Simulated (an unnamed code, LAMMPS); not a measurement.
# Glassy 67P2O5-20BaO-13Al2O3 (mol %) (86 atoms) in motion, part 2 of 2

Wanted: a short trajectory of glassy 67P2O5-20BaO-13Al2O3 (mol %) (86 atoms) with its pair distributions.

unnamed code; Kohn-Sham DFT, LDA, PAW (set soft_2), plane waves.

The cell: 20 P, 3 Ba, 4 Al and 59 O. The quench rate of 20 K/ps is many orders above laboratory rates. The network of bonds at the start is that of the classical potential that made the cell. The Brillouin zone is sampled at Γ only, in a cell whose shortest periodic width is 11 Å. No spin–orbit coupling is included.

So far. Step 3 (Dynamics at 400 K): Over the second half of 249 fs the temperature averages 454 K, falling from about 496 to 426 K (means over the first and last quarter of that half). The conserved energy stays within 0.12 meV/atom, peak to peak. From first frame to last Ba has the largest mean square displacement, 0.45 Å² at the end; the farthest move is 1.30 Å. The count of bonds goes from 115 in the first frame to 115 in the last, by one set of cutoffs: 2 pairs passed out of them and 2 came within.

## (4) Structure statistics late in the run

The g(r) is a mean over the second half; what follows it is taken at the last frame.

Density 2.77 g/cm³, 14.53 Å³ an atom.

Mean of 14 frames. g(r), total and by pair (bins of 0.2 Å):

```tsv
r (Å)	total	O-O	O-P	O-Al	O-Ba	P-P	P-Al
1.40	1.50	0.00	4.68	0.00	0.00	0.00	0.00
1.60	2.97	0.00	8.98	1.64	0.00	0.00	0.00
1.80	0.71	0.00	0.45	8.79	0.00	0.00	0.00
2.00	0.06	0.00	0.00	0.90	0.00	0.00	0.00
2.20	0.01	0.01	0.00	0.09	0.00	0.00	0.00
2.40	1.33	2.62	0.00	0.16	1.76	0.00	0.00
2.60	1.83	3.53	0.00	0.29	3.29	0.02	0.00
2.80	0.71	1.00	0.21	0.04	1.32	2.04	0.00
3.00	0.75	0.65	0.38	0.39	0.72	3.20	4.45
3.20	0.74	0.57	0.86	0.56	0.17	0.70	5.54
3.40	0.78	0.63	1.18	0.81	0.40	0.00	0.79
3.60	0.95	0.72	1.42	1.17	0.41	0.22	0.07
3.80	1.08	0.85	1.42	1.67	0.57	0.43	0.33
4.00	1.21	0.78	1.68	2.71	0.92	0.61	1.22
4.20	1.04	0.87	1.09	2.07	1.04	0.79	1.94
4.40	1.00	1.10	0.74	1.08	1.30	1.33	1.35
4.60	1.10	1.39	0.72	0.68	1.18	1.22	1.02
4.80	1.14	1.38	0.89	0.56	1.11	1.32	1.22
5.00	1.04	1.20	0.85	0.51	1.51	1.17	0.96
5.20	0.91	0.87	0.92	0.61	1.09	1.34	1.10
```

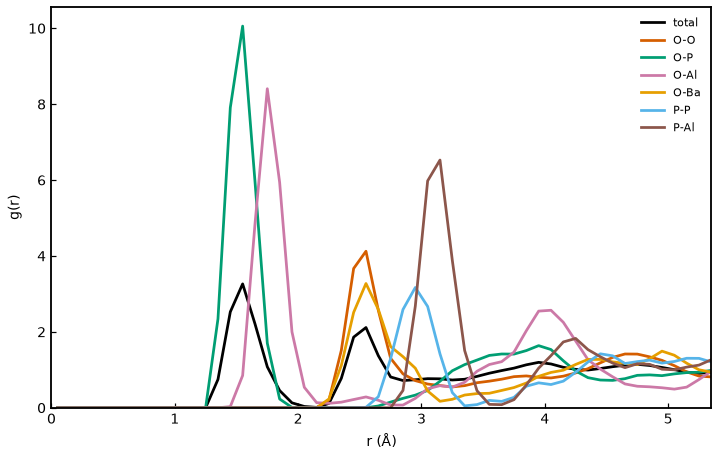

Pair distribution functions, lightly smoothed.

Bonds by pair of elements; cutoffs follow the first minimum of g(r), held within bounds set by covalent radii, and pairs that aren't listed don't count as bonded:

```tsv
pair A-B	cutoff (Å)	bonds	mean length (Å)	spread (Å)	shortest (Å)	B about A	A about B
O-P	2.11	80	1.55	0.073	1.42	1.36	4
O-Al	2.23	18	1.83	0.134	1.63	0.305	4.5
O-Ba	3.29	17	2.66	0.176	2.34	0.288	5.67
```

How many atoms have how many bonded neighbours:

```tsv
element	mean	1	2	3	4	5	6
Al	4.5	0	0	0	2	2	0
Ba	5.67	0	0	0	0	1	2
O	1.95	6	50	3	0	0	0
P	4	0	0	0	20	0	0
```

Bond angles (no mean is given where the spread exceeds 20°):

```tsv
angle	count	mean (°)	spread (°)
O-P-O	120	109	7.2
O-Ba-O	40	-	-
O-Al-O	32	-	-
P-O-P	21	136	10
Al-O-P	18	147	9.6
```

Oxygen atoms by the number of network formers (Si, P, Ge, B, Al, As, Ga) bound to them:

```tsv
network formers bound to O	O atoms	per cent
0	0	0
1	20	33.9
2	39	66.1
```

Network units: each former by its oxygen neighbours and how many of them bridge to another former:

```tsv
former	O neighbours	bridging O	atoms
P	4	2	3
P	4	3	14
P	4	4	3
Al	4	4	2
Al	5	5	2
```

Bond length by coordination (bonds to H left out):

```tsv
element	coordination	atoms	mean bond length (Å)
Al	4	2	1.76
Al	5	2	1.88
Ba	5	1	2.62
Ba	6	2	2.67
O	1	6	1.46
O	2	50	1.74
O	3	3	2.12
```

Rings of the network by King's shortest-path rule, up to 12 atoms, one path for each pair of neighbours; H, halogens, alkali and alkaline-earth atoms are left out, and the last column divides by all other atoms, bonded or not:

```tsv
ring size (atoms)	rings	per network atom
8	3	0.036
10	5	0.06
12	4	0.048
```

For some of the pairs, g(r) has its first main peak near 2.5 Å (O-O), 1.5 Å (O-P), 1.8 Å (O-Al), 2.6 Å (O-Ba), 2.9 Å (P-P) and 3.1 Å (P-Al). With the cutoffs above, 50 % of Al atoms have 4 and as many 5, 67 % of Ba atoms have 6, 85 % of O atoms have 2 and all P atoms have 4 bonded neighbours. The O-P-O angle averages 109° with a spread of 7°. 66 % of the oxygens bridge two formers (P and Al) and 34 % are non-bridging. The commonest P unit has 4 oxygens, 3 of them shared with other formers (14 of 20 atoms). Rings of 10 atoms are the most common (42 % of those counted); sizes run from 8 to 12, where the search stops.

## (5) Single point at the last frame

The last frame is solved again with fuller output, to read the electronic structure of a thermally displaced geometry.

The input, input.yaml:

```yaml
crystal:
  lattice:
    - [10.77141, 0.0, 0.0]
    - [0.0, 10.77141, 0.0]
    - [0.0, 0.0, 10.77141]
  atoms:
    - { symbol: P, position: [0.08546, 0.68258, 0.24114] }
    - { symbol: P, position: [0.83234, 0.10315, 0.77962] }
    - { symbol: P, position: [0.23482, 0.97421, 0.43776] }
    - { symbol: P, position: [0.15329, 0.20641, 0.01795] }
    - { symbol: P, position: [0.19962, 0.96795, 0.87737] }
    - { symbol: P, position: [0.00285, 0.33125, 0.45445] }
    - { symbol: P, position: [0.64144, 0.04898, 0.15858] }
    - { symbol: P, position: [0.48067, 0.72635, 0.93189] }
    - { symbol: P, position: [0.77913, 0.84374, 0.5532] }
    - { symbol: P, position: [0.48716, 0.53524, 0.46776] }
    - { symbol: P, position: [0.49979, 0.54349, 0.73281] }
    - { symbol: P, position: [0.45124, 0.11241, 0.54882] }
    - { symbol: P, position: [0.86487, 0.94915, 0.01034] }
    - { symbol: P, position: [0.85744, 0.34138, 0.6652] }
    - { symbol: P, position: [0.20508, 0.53, 0.46018] }
    - { symbol: P, position: [0.62812, 0.32193, 0.15159] }
    - { symbol: P, position: [0.79054, 0.0414, 0.38696] }
    - { symbol: P, position: [0.35615, 0.33262, 0.09869] }
    - { symbol: P, position: [0.41462, 0.26428, 0.77748] }
    - { symbol: P, position: [0.21279, 0.74403, 0.00601] }
    - { symbol: Ba, position: [0.77366, 0.57188, 0.9132] }
    - { symbol: Ba, position: [0.17629, 0.45305, 0.79767] }
    - { symbol: Ba, position: [0.77058, 0.56522, 0.31067] }
    - { symbol: Al, position: [0.59303, 0.92497, 0.7417] }
    - { symbol: Al, position: [0.03384, 0.94064, 0.64253] }
    - { symbol: Al, position: [0.03735, 0.06554, 0.24814] }
    - { symbol: Al, position: [0.6449, 0.28713, 0.44669] }
    - { symbol: O, position: [0.28176, 0.25021, 0.79741] }
    - { symbol: O, position: [0.12594, 0.98248, 0.52974] }
    - { symbol: O, position: [0.78408, 0.18232, 0.39261] }
    - { symbol: O, position: [0.57879, 0.66465, 0.00166] }
    - { symbol: O, position: [0.32412, 0.08213, 0.49495] }
    - { symbol: O, position: [0.31864, 0.86675, 0.42148] }
    - { symbol: O, position: [0.52828, 0.84741, 0.87252] }
    - { symbol: O, position: [0.17413, 0.88114, 0.00099] }
    - { symbol: O, position: [0.16713, 0.57351, 0.32203] }
    - { symbol: O, position: [0.46289, 0.59814, 0.60162] }
    - { symbol: O, position: [0.13764, 0.09474, 0.92122] }
    - { symbol: O, position: [0.91492, 0.8462, 0.5917] }
    - { symbol: O, position: [0.70059, 0.19051, 0.1301] }
    - { symbol: O, position: [0.49859, 0.28732, 0.1069] }
    - { symbol: O, position: [0.69066, 0.42616, 0.09031] }
    - { symbol: O, position: [0.54064, 0.15208, 0.45171] }
    - { symbol: O, position: [0.3318, 0.96532, 0.8452] }
    - { symbol: O, position: [0.32245, 0.3701, 0.2247] }
    - { symbol: O, position: [0.14111, 0.40003, 0.46216] }
    - { symbol: O, position: [0.34649, 0.49556, 0.43711] }
    - { symbol: O, position: [0.18597, 0.03216, 0.31421] }
    - { symbol: O, position: [0.73544, 0.98602, 0.50907] }
    - { symbol: O, position: [0.55014, 0.41735, 0.49974] }
    - { symbol: O, position: [0.07872, 0.16967, 0.12849] }
    - { symbol: O, position: [0.51284, 0.0213, 0.13505] }
    - { symbol: O, position: [0.09392, 0.31642, 0.96148] }
    - { symbol: O, position: [0.48937, 0.00062, 0.6228] }
    - { symbol: O, position: [0.68036, 0.00593, 0.29485] }
    - { symbol: O, position: [0.35545, 0.4241, 0.99223] }
    - { symbol: O, position: [0.41873, 0.4268, 0.7582] }
    - { symbol: O, position: [0.42412, 0.65113, 0.8163] }
    - { symbol: O, position: [0.73797, 0.31506, 0.59119] }
    - { symbol: O, position: [0.10707, 0.91864, 0.78219] }
    - { symbol: O, position: [0.87531, 0.0701, 0.91635] }
    - { symbol: O, position: [0.98277, 0.2981, 0.59529] }
    - { symbol: O, position: [0.90996, 0.42351, 0.41589] }
    - { symbol: O, position: [0.43512, 0.23366, 0.6315] }
    - { symbol: O, position: [0.05681, 0.78624, 0.32343] }
    - { symbol: O, position: [0.02705, 0.21706, 0.38545] }
    - { symbol: O, position: [0.85608, 0.82946, 0.94136] }
    - { symbol: O, position: [0.63731, 0.34243, 0.29331] }
    - { symbol: O, position: [0.91639, 0.00732, 0.33545] }
    - { symbol: O, position: [0.54296, 0.61758, 0.37514] }
    - { symbol: O, position: [0.29122, 0.2155, 0.04808] }
    - { symbol: O, position: [0.35911, 0.74702, 0.00323] }
    - { symbol: O, position: [0.75731, 0.7633, 0.44716] }
    - { symbol: O, position: [0.72504, 0.97124, 0.06685] }
    - { symbol: O, position: [0.63464, 0.53792, 0.7497] }
    - { symbol: O, position: [0.87471, 0.46409, 0.71076] }
    - { symbol: O, position: [0.18977, 0.69475, 0.13528] }
    - { symbol: O, position: [0.51078, 0.21483, 0.85446] }
    - { symbol: O, position: [0.69508, 0.82892, 0.66596] }
    - { symbol: O, position: [0.15332, 0.66711, 0.91247] }
    - { symbol: O, position: [0.95931, 0.95943, 0.10982] }
    - { symbol: O, position: [0.84315, 0.24795, 0.7828] }
    - { symbol: O, position: [0.98488, 0.60997, 0.18117] }
    - { symbol: O, position: [0.70393, 0.05395, 0.76828] }
    - { symbol: O, position: [0.18339, 0.59863, 0.57585] }
    - { symbol: O, position: [0.923, 0.05125, 0.69166] }
kpoints:
  mp_grid: { grid: [1, 1, 1] }
hamiltonian:
  xc: lda
scf:
  occupations: { method: fixed }
output:
  forces: true
  stress: true
  populations: intrinsic
  dos:
    method: { smearing: { sigma: 0.15 } }
    de: 0.1
    projected: { site_lists: { Al: [Al], Ba: [Ba], O: [O], P: [P] } }
  eigenvalues: true
  write_density: true
  write_potential: true
  volumetric_format: npy
```

Command:

```console
dft run input.yaml --threads 4 --pin off --max-ram 8192MiB --backend cpu --events-out ev --progress --plain --runs-dir out
```

What it wrote:

```text
[...]
Crystal: 86 atoms, lattice volume = 1249.734 Å³
Basis set: ecut = 420 eV, 24303 PW (Γ)
Bands: 334, of which v1, the nominal top of the filled ones, is band 248 counted from 1 (247 counted from 0)
Symmetry: 1 space group operations
[...]
k-points: 1
[...]
SCF iter   1: F=—  HF=-66716.547880 eV  |F-HF|=—  |Δ(HF+E_count)|=         —  Δρ=1.20e-2  dr2=1.58e0  ethr=1.77e-3  ⟨swp⟩=7.0  Hψ=1466  notcnv=0  defer=82
[...]
SCF iter  10: F=-66716.096814 eV  HF=-66716.096814 eV  |F-HF|=4.84e-8  |Δ(HF+E_count)|=   5.00e-8  Δρ=2.13e-6  dr2=7.27e-8  ethr=2.02e-11  ⟨swp⟩=31.0  Hψ=4714  notcnv=0
SCF 1 converged in 10 iterations: F = -66716.096814 eV  dr2 = 7.27e-8
[...]
SCF converged after 10 iterations
Free energy (F): -66716.096814 eV
[...]
Internal energy: -66716.096814 eV  (E = F + TS)
E sigma→0 (E₀):  -66716.096814 eV
Fermi energy:    3.263404 eV
[...]
--- Forces (eV/Å), atoms counted from 1 ---
  atom   1  P      0.16154057    -2.33780560     1.77698680
  atom   2  P     -0.09365325    -1.42348480     2.44219089
  atom   3  P      1.01486010    -0.61307352    -2.34718586
  atom   4  P     -2.80844006    -0.05122527    -0.95082341
  atom   5  P      0.14481533     0.24722609    -0.13139822
  atom   6  P      2.82125156     0.27352432    -2.07145519
  atom   7  P      0.97333027     0.32838871    -1.09338679
  atom   8  P      0.44560331     1.55314871    -1.95852645
  atom   9  P      0.50223425     0.34020127     0.29289195
  atom  10  P     -2.50798401     0.38284988    -0.54952843
  atom  11  P     -2.29142209     1.22250996     0.10003067
  atom  12  P     -0.90509934    -0.49049883     1.19992901
  atom  13  P     -1.20710462    -0.53205793    -0.67482018
  atom  14  P     -2.58935346    -3.11291864    -2.19485524
[...]
atom  85  O     -0.06840713     0.09331677     0.06443050
  atom  86  O      0.68496417     0.83584820    -0.92135710
  max |Σ_I F_I| component: 4.97e-4 eV/Å
--- Stress (GPa, compression-positive) ---
       -0.650253      -0.491606      -0.758550
       -0.491605      -0.841512       0.652163
       -0.758550       0.652163      -0.943214
  P = ⅓ Tr σ = -0.8117 GPa (-8.117 kbar)
--- Band table (eV) ---
[...]
--- intrinsic populations: 86 sites ---
  site symbol       q [e]
     0      P      2.9210
     1      P      2.7926
     2      P      2.8667
[...]
85      O      6.8939
  spilling = -0.000000 (of n_electrons = 496.000000)
```

The job ended after 19 s (4 threads of Arm Neoverse V2, shared host; peak memory 1.4 GiB; 70 s of CPU time).

The run gave:

- free energy: -66716.0968 eV
- free energy per atom: -775.7686 eV/atom
- SCF cycles: 10
- pressure: -0.8117 GPa
- r.m.s. force component: 1.064 eV/Å
- longest force: 5.124 eV/Å
- Fermi energy: 3.263 eV
- gap (highest filled to lowest empty level): 3.549 eV

Neighbours are counted within 2.11 Å (O-P), 2.23 Å (O-Al), 3.29 Å (O-Ba), the cutoffs taken from the dynamics.

Length of the force by element and coordination:

```tsv
element	coordination	atoms	mean length of the force (eV/Å)	spread	least	most
Al	all	4	1.84	0.251	1.60	2.26
Al	4	2	1.98	0.280	1.70	2.26
Al	5	2	1.70	0.0973	1.60	1.80
Ba	all	3	1.42	0.447	1.08	2.05
Ba	5	1	2.05	0	2.05	2.05
Ba	6	2	1.10	0.0256	1.08	1.13
O	all	59	1.26	0.659	0.132	3.74
O	1	6	1.09	0.401	0.669	1.76
O	2	50	1.29	0.698	0.132	3.74
O	3	3	1.17	0.115	1.01	1.25
P	all	20	2.48	1.21	0.315	5.12
```

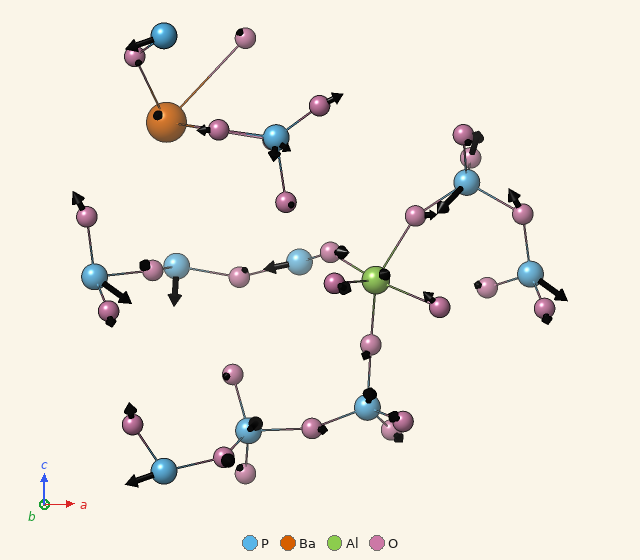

Forces as arrows; the longest in the cell is 5.12 eV/Å. Drawn is a slice 4 Å thick, seen along the normal of the ac plane.

Intrinsic-atomic-orbital charges by element and coordination:

```tsv
element	coordination	atoms	mean charge (e)	spread	least	most
Al	all	4	1.32	0.0619	1.23	1.39
Al	4	2	1.37	0.019	1.35	1.39
Al	5	2	1.27	0.0403	1.23	1.31
Ba	all	3	1.81	0.0196	1.78	1.83
Ba	5	1	1.82	0	1.82	1.82
Ba	6	2	1.81	0.0235	1.78	1.83
O	all	59	-0.907	0.0732	-1.07	-0.811
O	1	6	-0.909	0.0291	-0.959	-0.870
O	2	50	-0.904	0.0759	-1.07	-0.811
O	3	3	-0.960	0.0681	-1.05	-0.886
P	all	20	2.14	0.041	2.08	2.22
```

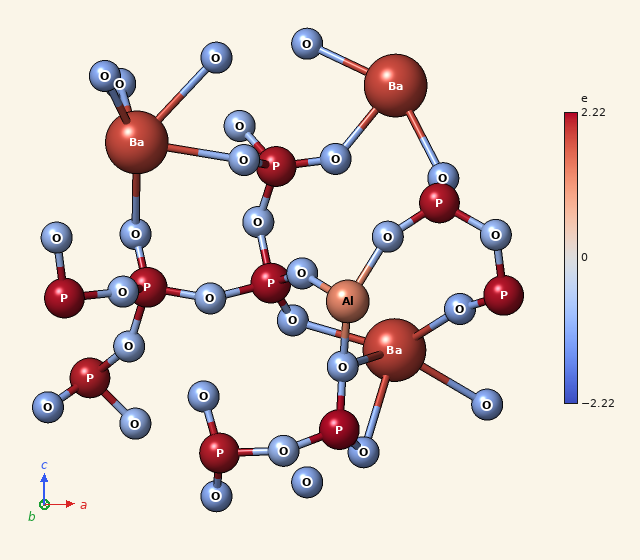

Atoms coloured by intrinsic-atomic-orbital charge. Drawn is a slice 5 Å thick, seen along the normal of the ac plane. Bonds to atoms that aren't drawn are left out.

Density of states as counts of states in windows of 1 eV (from the Fermi level), total and the larger projections:

```tsv
from (eV)	to (eV)	total	O p	P p	O s
-10	-9	15.2	10.2	2.8	0.7
-9	-8	16.2	11.1	2.5	1.0
-8	-7	16.4	11.4	2.0	1.5
-7	-6	29.4	21.6	2.9	3.1
-6	-5	42.1	33.9	2.7	3.2
-5	-4	46.4	40.2	1.9	2.1
-4	-3	56.7	51.3	1.8	1.4
-3	-2	53.5	49.6	1.5	0.8
-2	-1	38.9	36.5	1.0	0.3
-1	0	10.3	9.7	0.2	0.0
0	1	1.2	1.2	0.0	0.0
1	3	0.0	0.0	0.0	0.0
3	4	2.0	0.1	0.1	0.4
4	5	7.7	0.8	0.9	0.8
```

With fixed occupations the program's Fermi level is the highest filled level; weight inside the gap is the broadening of levels at its edges.

Between -26 and -10 eV lie 168 more states.

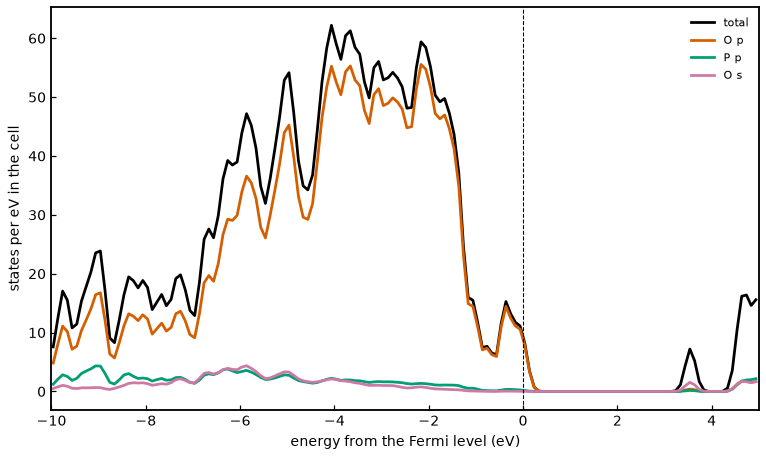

Total and projected density of states, with the broadening of the input.

The levels nearest the highest filled one (over half full), pooled over k-points and spins:

```tsv
level less the highest filled one (eV)	occupation
-1.03	2
-0.736	2
-0.413	2
-0.356	2
-0.165	2
0	2
3.55	0
4.59	0
4.67	0
4.80	0
4.96	0
5.07	0
```

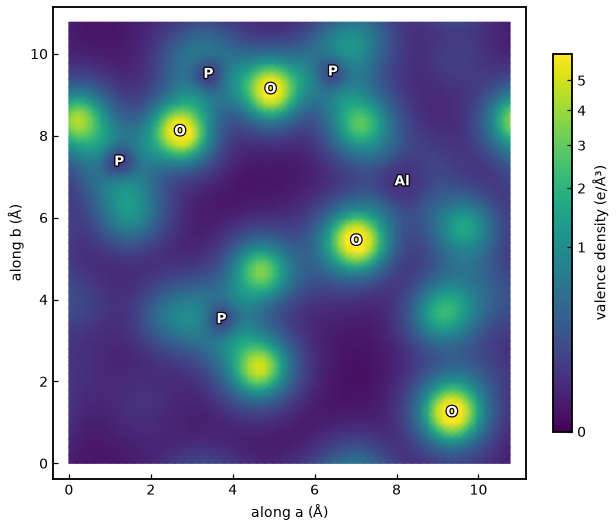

Valence density in the ab plane at fractional z = 0.452, with atoms of P and Al and O within 0.2 Å of it. It is the smooth field of the valence electrons, not physical close to the nuclei. The map starts off the cell's origin, so that atoms lie inside it. The colour scale is stretched toward low values.

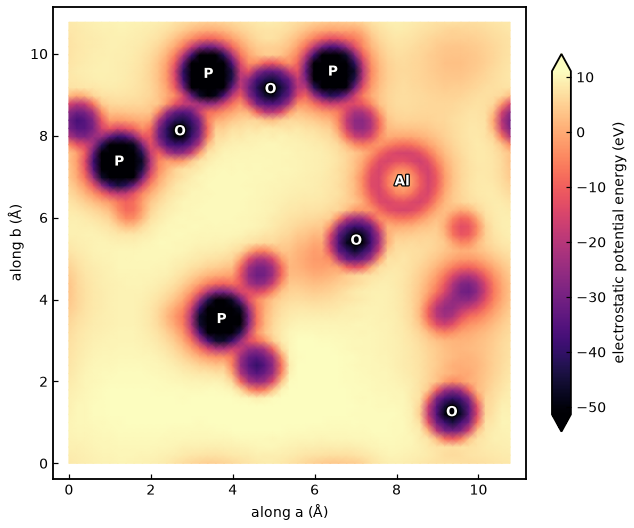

Electrostatic potential energy in the ab plane at fractional z = 0.452, with atoms of P and Al and O within 0.2 Å of it. With pseudopotentials it is smooth inside the atoms' cores, unlike the true potential. The map starts off the cell's origin, so that atoms lie inside it.

Mean intrinsic-atomic-orbital charges: Al +1.32, Ba +1.81, O -0.91, P +2.14 e.

A closer look about O59, picked at random: 13 atoms, nearest first, numbered in the order of the input, with positions taken from that point.

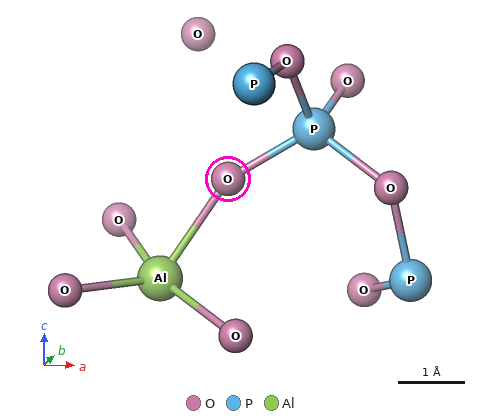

The atoms of the table, within 3.2 Å (arrows a, b, c point along x, y, z); some may hide others; the central atom is ringed.

```tsv
atom	x	y	z	distance (Å)	bonds	intrinsic-atomic-orbital charge (e)	Fx	Fy	Fz (eV/Å)
O59	0.00	0.00	0.00	0.00	2	-0.87	1.28	-0.09	0.09
P14	1.29	0.28	0.80	1.54	4	2.12	-2.59	-3.11	-2.19
Al27	-1.00	-0.30	-1.56	1.88	5	1.23	0.69	-1.32	0.61
O82	1.13	-0.72	2.06	2.46	2	-0.83	0.32	0.33	-0.52
O50	-2.02	1.10	-0.99	2.51	2	-0.90	1.17	-1.51	0.12
O76	1.47	1.61	1.29	2.53	2	-1.02	0.88	3.11	1.88
O30	0.50	-1.43	-2.14	2.62	2	-0.90	-1.06	-0.31	1.03
O62	2.64	-0.18	0.04	2.64	2	-0.85	-1.01	-0.38	1.85
O63	1.85	1.17	-1.89	2.89	2	-1.06	-0.59	0.47	0.14
O43	-2.13	-1.76	-1.50	3.14	2	-0.89	1.26	1.36	-0.67
O75	-1.11	2.40	1.71	3.15	2	-1.01	-0.68	-0.25	-0.22
P6	2.85	0.17	-1.47	3.22	4	2.14	2.82	0.27	-2.07
P2	1.02	-2.28	2.03	3.22	4	2.21	-0.09	-1.42	2.44
```

The column of bonds counts only the pairs O-P within 2.11 Å, O-Al within 2.23 Å, O-Ba within 3.29 Å; other neighbours, such as metal atoms beside each other in a compound, aren't counted, and periodic images can show an atom twice.

## (6) Summary of results

```yaml
mean_temperature_second_half: 454 K
temperature_swing_second_half: 30.51 K
slope_of_the_conserved_energy_against_time_by_least_squares: -0.313 meV/atom/ps
free_energy_per_atom: -775.7686 eV/atom
pressure: -0.8117 GPa
r_m_s_force_component: 1.064 eV/Å
spacing_of_highest_filled_and_lowest_empty_level: 3.549 eV
wall_time_of_the_2_dft_runs: 20 min
```

**Reading.** Over the second half of 249 fs the temperature averages 454 K, falling from about 496 to 426 K (means over the first and last quarter of that half). The conserved energy stays within 0.12 meV/atom, peak to peak. The count of bonds goes from 115 in the first frame to 115 in the last, by one set of cutoffs: 2 pairs passed out of them and 2 came within. The run spans 0.25 ps, too short for its means to be equilibrium values. With the cutoffs above, 50 % of Al atoms have 4 and as many 5, 67 % of Ba atoms have 6, 85 % of O atoms have 2 and all P atoms have 4 bonded neighbours. 66 % of the oxygens bridge two formers (P and Al) and 34 % are non-bridging. Between filled and empty levels lie 3.55 eV (at Γ alone); a local or semilocal functional tends to put such gaps too low. In a disordered cell it changes from sample to sample, and tail or defect levels can set it.

**Limits.** The starting topology of bonds comes from the classical model; in DFT 2 of its 115 bonded pairs passed out of the cutoffs and 2 came within them. The pressure of a single frame lacks the kinetic term, about 0.43 GPa here.

[Logs are printed without paths, hosts, clocks, repeated set-up lines and the standing remarks that a program may print on its own settings, such as how far it seeks lower states.]

[Hosts, paths, dates, database ids (printed as entryN), source tags and the programs' standing remarks are cut or masked in the printed files.]
